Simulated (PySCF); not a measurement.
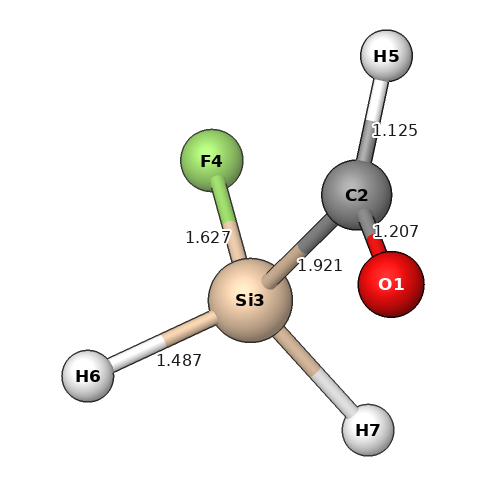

Bond lengths are marked in Å; every bond is drawn as one stick. The geometry was computed by an optimisation with PBE0-D3(BJ)/def2-SVP. No frequency run is at hand to confirm it as a minimum.

Assign a bond order to each marked bond.

Answer. O1–C2 double; C2–Si3 single; C2–H5 single; Si3–F4 single; Si3–H6 single.

Write the SMILES.

Answer. O=C[SiH2]F

Cost: the PBE0-D3(BJ)/def2-SVP geometry optimisation behind this (7 atoms in its input) took 9.4 s of wall time on one thread (processor not recorded).
